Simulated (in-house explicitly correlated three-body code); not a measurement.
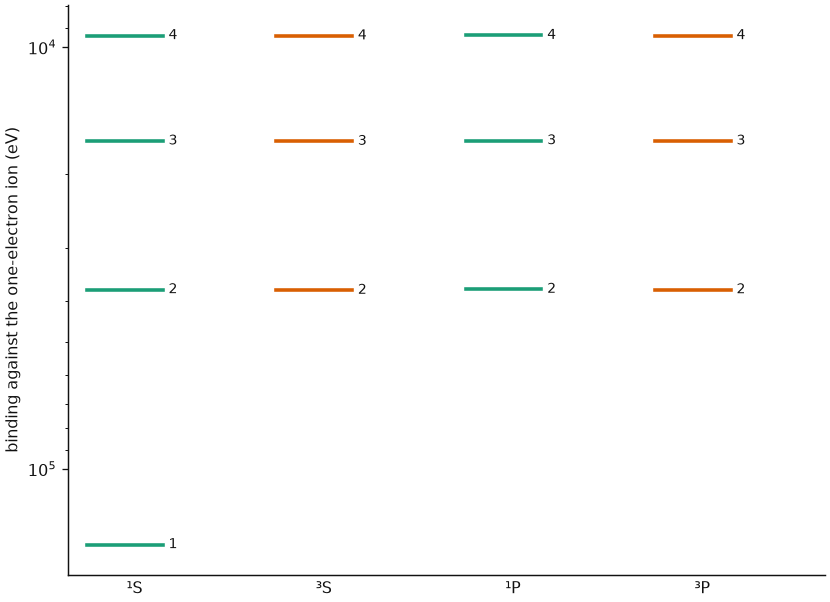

Two electrons around a point charge Z = 106 (Sg¹⁰⁴⁺). Computed variationally in 260 exponentially correlated functions with an in-house code, non-relativistic, converged to about 10⁻⁸ of the energy. The plot shows the bound S and P states that converged, by term and principal number n, on a logarithmic scale of binding.

### Describe the level scheme.

The ground state is bound by 151.1 keV. The n = 2 states drawn run, from the deepest, 2 ³S (37.68 keV), 2 ³P (37.57 keV), 2 ¹S (37.55 keV), 2 ¹P (37.47 keV). Exchange puts 2 ³S below 2 ¹S by 124.8 eV and 2 ³P below 2 ¹P by 96.2 eV. Quantum defects n − (Z − 1)/√(2 E(binding)): 2 ³S 0.005, 2 ³P 0.002, 2 ¹S 0.001, 2 ¹P −0.001.

Cost: the calculation behind this took 68 s of wall time on one thread of Arm Neoverse N1. The host was shared with other jobs.
